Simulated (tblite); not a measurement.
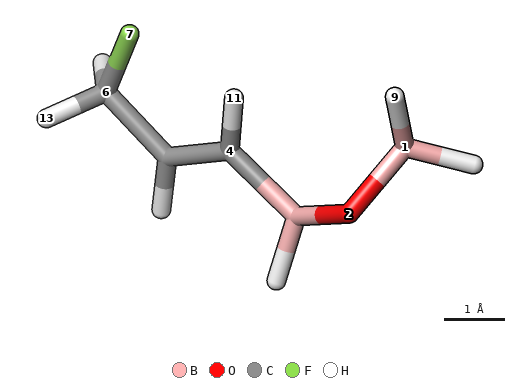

**Figure 1.** The input geometry (stick view, seen at a tilt; atoms are numbered from 1 in the order of the input).

Run report: C3H7B2FO, geometry relaxation

System: C3H7B2FO.
Method: GFN2-xTB geometry optimisation, gas phase (tblite 0.8.0).

It belongs to a series of runs on one base structure; here: constitutional isomer.

**The program's output**
```
step      E/eV     max force
  0    -578.17646    4.424
  1    -578.77360    3.064
  2    -579.30843    2.683
  3    -579.43588    0.978
  4    -579.48455    0.623
  5    -579.51138    0.464
  6    -579.54916    0.563
  7    -579.57836    0.644
  8    -579.61448    0.762
  9    -579.65640    0.751
 10    -579.71340    0.604
 11    -579.76756    0.672
 12    -579.80374    0.459
 13    -579.82829    0.394
 14    -579.85178    0.376
 15    -579.87192    0.300
 16    -579.88442    0.256
 17    -579.89396    0.315
 18    -579.90413    0.342
 19    -579.91848    0.318
 20    -579.93652    0.344
 21    -579.94825    0.285
 22    -579.95929    0.237
 23    -579.97176    0.231
 24    -579.98337    0.241
 25    -579.99094    0.186
 26    -579.99592    0.212
 27    -580.00093    0.194
 28    -580.00800    0.190
 29    -580.01854    0.248
 30    -580.02824    0.226
 31    -580.03723    0.213
 32    -580.04552    0.218
 33    -580.05323    0.192
 34    -580.05923    0.387
 35    -580.06607    0.234
 36    -580.07135    0.135
 37    -580.07483    0.151
 38    -580.07713    0.139
 39    -580.07937    0.133
 40    -580.08063    0.113
 41    -580.08190    0.080
 42    -580.08328    0.092
 43    -580.08486    0.122
 44    -580.08648    0.150
 45    -580.08833    0.148
 46    -580.09054    0.120
 47    -580.09323    0.169
 48    -580.09611    0.157
 49    -580.09838    0.101
 50    -580.09977    0.090
 51    -580.10081    0.085
 52    -580.10162    0.083
 53    -580.10216    0.065
 54    -580.10253    0.052
 55    -580.10282    0.046
 56    -580.10308    0.049
 57    -580.10328    0.045
 58    -580.10345    0.033
 59    -580.10366    0.040
 60    -580.10394    0.043
 61    -580.10428    0.049
 62    -580.10460    0.041
 63    -580.10489    0.045
 64    -580.10524    0.056
 65    -580.10580    0.078
 66    -580.10664    0.088
 67    -580.10760    0.085
 68    -580.10840    0.074
 69    -580.10894    0.056
 70    -580.10934    0.051
 71    -580.10970    0.038
 72    -580.10992    0.026
 73    -580.11004    0.027
 74    -580.11013    0.021
 75    -580.11021    0.016
 76    -580.11026    0.016
 77    -580.11030    0.017
 78    -580.11033    0.017
 79    -580.11036    0.012
 80    -580.11038    0.012
 81    -580.11041    0.012
 82    -580.11044    0.018
 83    -580.11049    0.026
 84    -580.11056    0.027
 85    -580.11065    0.023
 86    -580.11072    0.022
 87    -580.11079    0.023
 88    -580.11085    0.023
 89    -580.11091    0.019
 90    -580.11097    0.017
 91    -580.11104    0.017
 92    -580.11110    0.013
 93    -580.11114    0.016
 94    -580.11118    0.017
 95    -580.11123    0.018
 96    -580.11131    0.022
 97    -580.11142    0.024
 98    -580.11155    0.029
 99    -580.11169    0.031
100    -580.11184    0.033
101    -580.11204    0.039
102    -580.11229    0.036
103    -580.11256    0.035
104    -580.11275    0.031
105    -580.11285    0.022
106    -580.11290    0.025
107    -580.11293    0.012
108    -580.11295    0.009
```

**Trajectory as extended XYZ (Å, eV, eV/Å), 8 of the 109 frames kept, from step=0 to step=108**
```
14
Properties=species:S:1:pos:R:3:forces:R:3 step=0 energy=-578.17646
B     2.8950    0.7368    0.1155    0.6790  -0.4620   3.5090
O     2.3364   -0.1688    1.1095   -1.1050  -0.1680  -4.2800
B     1.1767   -0.8881    0.6271    0.7740   0.9500   2.8630
C    -0.1607   -0.0900    0.4181    0.9140  -0.1760  -0.6300
C    -1.3463   -0.6792    0.2763   -0.0200  -0.1990  -0.3270
C    -2.5861    0.1524    0.0814    0.2320  -0.0390   0.6900
F    -2.1736    1.4907    0.1184   -1.1010  -0.7190  -0.0760
H     3.9630    0.4324   -0.3270   -0.7420  -0.2850  -0.3800
H     2.7861    1.9001    0.3676   -0.4900  -0.3260  -0.5210
H     1.0144   -2.0123    1.0148    0.5230   0.2980  -0.4320
H    -0.1150    0.9986    0.4163   -0.0270  -0.2760  -0.0330
H    -1.4285   -1.7759    0.2748   -0.1960   0.6680  -0.0540
H    -3.2868   -0.0622    0.9426    0.3800   0.5570  -0.8420
H    -3.0751   -0.0349   -0.8976    0.1790   0.1780   0.5130
14
Properties=species:S:1:pos:R:3:forces:R:3 step=15 energy=-579.87192
B     3.0739    0.7211    0.2261    0.1210  -0.0350   0.1100
O     2.3018   -0.2969    0.4845    0.1200   0.1470  -0.0440
B     1.1786   -0.8966    0.7908    0.1420  -0.1790  -0.0510
C    -0.1353   -0.1576    0.3775   -0.0410   0.1190   0.1250
C    -1.3725   -0.6152    0.2584   -0.2650  -0.1060  -0.0910
C    -2.6324    0.1666    0.0688   -0.2290   0.0690  -0.0480
F    -2.4861    1.5303    0.0659    0.2410  -0.0270   0.0920
H     3.9588    0.6275   -0.5437   -0.1020  -0.0640  -0.1790
H     2.9203    1.7278    0.8184    0.0960   0.0630   0.1730
H     1.2336   -1.8989    1.4166   -0.1480   0.1030  -0.0280
H     0.0063    0.9143    0.3073   -0.1110   0.1590  -0.0770
H    -1.5898   -1.6721    0.2744    0.0790  -0.1890   0.0990
H    -3.3397   -0.0742    0.8758    0.0550   0.0520   0.0310
H    -3.1183   -0.0765   -0.8832    0.0430  -0.1120  -0.1130
14
Properties=species:S:1:pos:R:3:forces:R:3 step=31 energy=-580.03723
B     3.1672    0.7244    0.2712   -0.0100   0.0030  -0.0160
O     2.2124   -0.1202    0.5049    0.2060  -0.0120  -0.0200
B     1.1351   -0.7993    0.7824    0.1610   0.0610  -0.0490
C    -0.2181   -0.1288    0.3941   -0.0190   0.0460  -0.0630
C    -1.4198   -0.6794    0.2979   -0.0330  -0.0310   0.0700
C    -2.6577    0.1179    0.0420   -0.0140  -0.0010  -0.0420
F    -2.3957    1.4669    0.0193   -0.1060  -0.0320   0.0250
H     3.7703    0.7139   -0.7497   -0.1150  -0.0990   0.1080
H     3.4224    1.5146    1.1086    0.0920   0.0580   0.0200
H     1.2138   -1.8281    1.3530   -0.0230  -0.0320  -0.0880
H    -0.1857    0.9334    0.1889    0.1290   0.1430   0.0900
H    -1.5724   -1.7401    0.4140   -0.0990  -0.0810   0.0830
H    -3.3851   -0.0536    0.8497   -0.0270   0.0370  -0.1920
H    -3.0874   -0.1223   -0.9385   -0.1410  -0.0620   0.0730
14
Properties=species:S:1:pos:R:3:forces:R:3 step=46 energy=-580.09054
B     3.2305    0.7136    0.3172   -0.0450   0.0910  -0.0220
O     2.2322   -0.0663    0.5855    0.0430  -0.0320   0.0150
B     1.1438   -0.7627    0.7533   -0.0310   0.0190  -0.0060
C    -0.2215   -0.0657    0.4157   -0.0700   0.0150   0.0520
C    -1.4221   -0.6354    0.3573   -0.0750   0.0170  -0.0880
C    -2.6957    0.0905    0.0299    0.0120  -0.0090   0.0140
F    -2.5200    1.4511   -0.0529    0.0200  -0.0720   0.0090
H     3.7127    0.6760   -0.7613    0.0430  -0.0060   0.0320
H     3.6302    1.4718    1.1341   -0.0030  -0.1180  -0.0190
H     1.2044   -1.8722    1.1567   -0.0030   0.0590  -0.0240
H    -0.1818    1.0017    0.2213   -0.0050  -0.0040  -0.0160
H    -1.5605   -1.6979    0.5213    0.0150   0.0840   0.0110
H    -3.4567   -0.0786    0.8052    0.0570  -0.0130  -0.0500
H    -3.0961   -0.2263   -0.9454    0.0410  -0.0320   0.0920
14
Properties=species:S:1:pos:R:3:forces:R:3 step=62 energy=-580.10460
B     3.2821    0.6847    0.3274   -0.0080   0.0240   0.0130
O     2.2352   -0.0426    0.5522   -0.0230   0.0280   0.0020
B     1.1252   -0.7004    0.7279   -0.0220   0.0010  -0.0240
C    -0.2448    0.0090    0.4377    0.0080   0.0110  -0.0270
C    -1.4255   -0.6010    0.3815    0.0250   0.0100   0.0250
C    -2.7220    0.0581    0.0268    0.0120  -0.0150   0.0170
F    -2.5997    1.4164   -0.1221    0.0170   0.0010   0.0010
H     3.7489    0.7181   -0.7562    0.0190  -0.0320  -0.0070
H     3.7615    1.3078    1.2081    0.0000  -0.0050   0.0140
H     1.1674   -1.8295    1.0703   -0.0060  -0.0010   0.0030
H    -0.2319    1.0710    0.2168    0.0160   0.0050  -0.0020
H    -1.5181   -1.6588    0.5898   -0.0270   0.0040  -0.0310
H    -3.4762   -0.1065    0.8064    0.0020  -0.0070   0.0120
H    -3.1028   -0.3268   -0.9286   -0.0110  -0.0220   0.0060
14
Properties=species:S:1:pos:R:3:forces:R:3 step=77 energy=-580.11030
B     3.3268    0.6680    0.3565    0.0000   0.0040   0.0010
O     2.2300    0.0044    0.5339    0.0010   0.0000  -0.0020
B     1.1168   -0.6542    0.6826    0.0000   0.0000  -0.0080
C    -0.2581    0.0409    0.3905    0.0050   0.0050  -0.0010
C    -1.4274   -0.5919    0.3545    0.0080  -0.0040  -0.0140
C    -2.7485    0.0393    0.0495    0.0020  -0.0010   0.0040
F    -2.6504    1.3918   -0.1574   -0.0010   0.0030  -0.0030
H     3.8576    0.6455   -0.6987   -0.0070   0.0050   0.0050
H     3.7907    1.2802    1.2531   -0.0020  -0.0010   0.0040
H     1.1580   -1.7822    1.0297   -0.0050  -0.0140   0.0050
H    -0.2671    1.1061    0.1871    0.0050   0.0010  -0.0090
H    -1.4958   -1.6557    0.5395    0.0010  -0.0020   0.0090
H    -3.4509   -0.1033    0.8808   -0.0040   0.0020   0.0030
H    -3.1823   -0.3892   -0.8638   -0.0040   0.0020   0.0060
14
Properties=species:S:1:pos:R:3:forces:R:3 step=93 energy=-580.11114
B     3.3255    0.6712    0.3725   -0.0030  -0.0040   0.0010
O     2.2342   -0.0044    0.5391   -0.0020   0.0010  -0.0100
B     1.1174   -0.6610    0.6658    0.0010  -0.0030  -0.0090
C    -0.2511    0.0403    0.3598   -0.0050  -0.0050  -0.0020
C    -1.4232   -0.5883    0.3480   -0.0100   0.0020   0.0040
C    -2.7491    0.0400    0.0591   -0.0040   0.0070  -0.0060
F    -2.6555    1.3895   -0.1690    0.0070   0.0000   0.0030
H     3.8582    0.6641   -0.6818    0.0040   0.0020   0.0080
H     3.7810    1.2771    1.2775   -0.0010   0.0040   0.0020
H     1.1445   -1.7909    1.0091    0.0150  -0.0050  -0.0030
H    -0.2535    1.1011    0.1338   -0.0070  -0.0030   0.0050
H    -1.4923   -1.6481    0.5551    0.0040   0.0010   0.0100
H    -3.4335   -0.0913    0.9077    0.0020   0.0090  -0.0100
H    -3.2033   -0.3996   -0.8388    0.0000  -0.0070   0.0060
14
Properties=species:S:1:pos:R:3:forces:R:3 step=108 energy=-580.11295
B     3.3239    0.6839    0.4110    0.0020   0.0000  -0.0020
O     2.2351   -0.0088    0.5074   -0.0050   0.0020   0.0020
B     1.1234   -0.6800    0.5989    0.0010  -0.0030   0.0020
C    -0.2476    0.0183    0.2961   -0.0040  -0.0060   0.0040
C    -1.4292   -0.5889    0.3650    0.0080   0.0030  -0.0010
C    -2.7531    0.0485    0.0860    0.0040   0.0020  -0.0010
F    -2.6417    1.3804   -0.2221    0.0030   0.0060  -0.0050
H     3.9018    0.7219   -0.6179    0.0000   0.0010  -0.0050
H     3.7338    1.2616    1.3556   -0.0010   0.0020   0.0040
H     1.1613   -1.8181    0.9139   -0.0020   0.0000  -0.0020
H    -0.2447    1.0656    0.0142   -0.0010  -0.0010   0.0040
H    -1.5075   -1.6329    0.6383    0.0000   0.0010   0.0000
H    -3.4122   -0.0188    0.9613    0.0020  -0.0020   0.0020
H    -3.2441   -0.4332   -0.7698   -0.0060  -0.0040  -0.0010
```

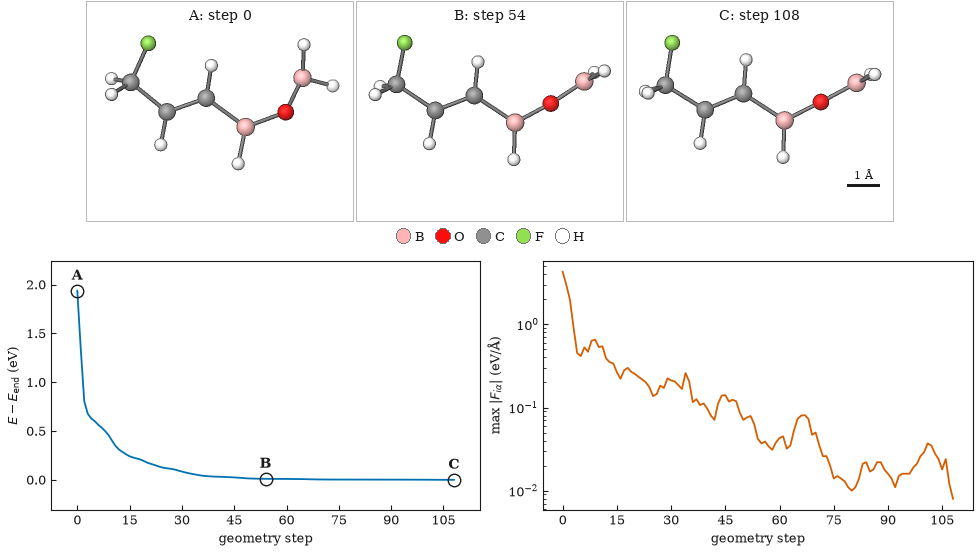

**Figure 2.** Frames of the relaxation (ball-and-stick view, seen on its broad side) above the curves, on which the letters mark them (steps are counted from 0).

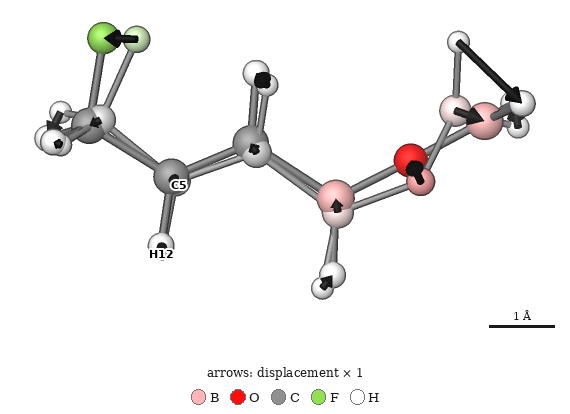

**Figure 3.** Start (faint) and end (solid) with the displacements as black arrows, at true length (ball-and-stick view, seen on its broad side). The two geometries are laid on each other by the best rigid fit. The atom that moves furthest after the best rigid fit is H9 (1.51 Å). Largest moves by element: H 1.51 Å, O 0.64 Å, F 0.58 Å, B 0.52 Å, C 0.20 Å. Among the contacts that change: B1–O2 1.456 → 1.294 Å, O2–B3 1.447 → 1.302 Å, C6–H13 1.131 → 1.098 Å, C6–F7 1.401 → 1.372 Å. Among the angles that change: B1–O2–B3 112.9° → 178.6°, C4–B3–H10 113.8° → 120.6°, H8–B1–H9 114.0° → 120.8°. Over 108 geometry steps the energy falls by 1.936 eV. Largest force component: 4.3 eV/Å at the start, 0.008 eV/Å at the end. (Atoms are counted from 1 in the order of the input.)

This output came from the following input.

**Input**
```
{"job": {"kind": "relax", "xc": "GFN2-xTB", "basis": "xTB"}, "charge": 0, "multiplicity": 1}
B      2.895000     0.736800     0.115500
O      2.336400    -0.168800     1.109500
B      1.176700    -0.888100     0.627100
C     -0.160700    -0.090000     0.418100
C     -1.346300    -0.679200     0.276300
C     -2.586100     0.152400     0.081400
F     -2.173600     1.490700     0.118400
H      3.963000     0.432400    -0.327000
H      2.786100     1.900100     0.367600
H      1.014400    -2.012300     1.014800
H     -0.115000     0.998600     0.416300
H     -1.428500    -1.775900     0.274800
H     -3.286800    -0.062200     0.942600
H     -3.075100    -0.034900    -0.897600
```

The first line tells a small driver script what to run in tblite; the rest is the geometry in Å.

Command:
```bash
OMP_NUM_THREADS=1 python <driver script> task.json out
```

**Results in brief**

| quantity | value |
| --- | --- |
| outcome | converged |
| total energy | −580.1129 eV |
| hardware | 1 CPU thread, shared host |
| wall time | 0.78 s |
| peak memory | 0.18 GiB |

Hardware used: one thread of Arm Neoverse N1. The machine was shared with other jobs.
